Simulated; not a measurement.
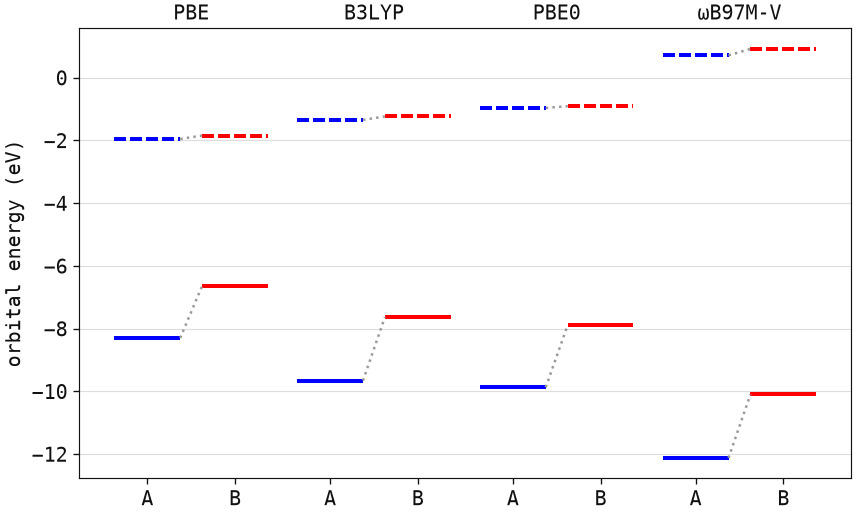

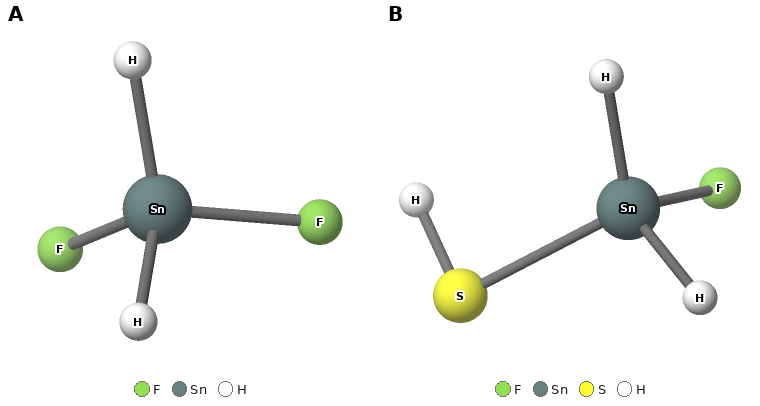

One change: A, SnH₂F₂ (SMILES [F][SnH2][F]), becomes B, SnH₃SF (SMILES [F][SnH2][SH]). F on Sn is replaced by SH. HOMO (solid) and LUMO (dashed) computed in def2-TZVPP at PBE0-D4/def2-TZVP geometries, both minima by their frequencies, gas phase. Empty levels above zero depend strongly on the basis.

**What does the change do to HOMO and LUMO?**

PBE: the HOMO rises by 1.66 eV, the LUMO rises by 0.11 eV, and the separation goes from 6.35 to 4.79 eV. B3LYP: the HOMO rises by 2.03 eV, the LUMO rises by 0.11 eV, and the separation goes from 8.31 to 6.40 eV. PBE0: the HOMO rises by 1.98 eV, the LUMO rises by 0.06 eV, and the separation goes from 8.91 to 6.98 eV. ωB97M-V: the HOMO rises by 2.03 eV, the LUMO rises by 0.21 eV, and the separation goes from 12.83 to 11.01 eV.

**Do the functionals agree on the effect?**

They agree on the direction for both levels; the HOMO shift lies between 1.66 and 2.03 eV and the LUMO shift between 0.06 and 0.21 eV, while the separations themselves differ by up to 6.5 eV between functionals.

Caveats: core potentials past krypton; spin-orbit coupling is left out, and with Sn it can shift these values.
